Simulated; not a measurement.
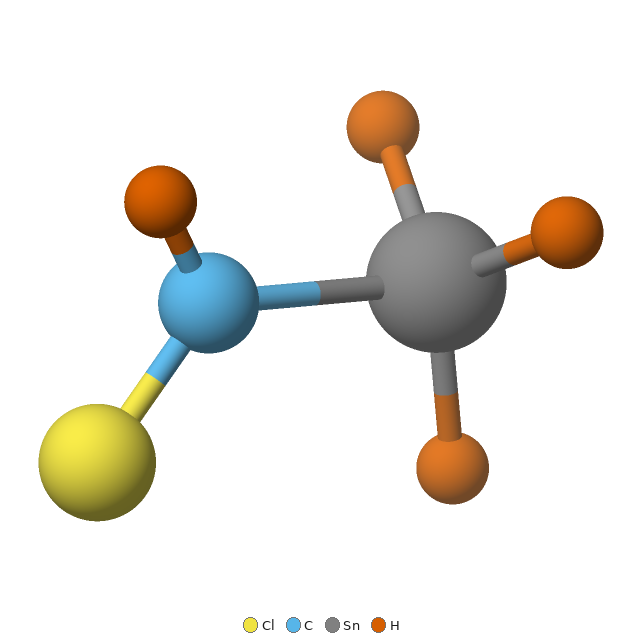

Ball-and-stick drawing of a structure.

Charge +1, singlet. The computed structure is the end point of a PBE0-D4/def2-TZVP optimisation. No frequency run is at hand to confirm it as a minimum.

> Which formula does it have?

CH4ClSn(+), 7 atoms: 1 carbon, 4 hydrogen, 1 chlorine and 1 tin.

> Count the bonded pairs by element.

3 Sn–H, 1 C–Cl, 1 C–Sn, 1 C–H.

> How many atoms are distinct by symmetry?

6: 1 Cl, 1 C, 1 Sn, 1 H, 2 H, 1 H.

> Which point group does it belong to?

Cs.

The PBE0-D4/def2-TZVP relaxation behind this (7 atoms in its input) needed 89 s of wall time on 2 threads of Arm Neoverse V2. The host was shared with other jobs. The program was a development build.
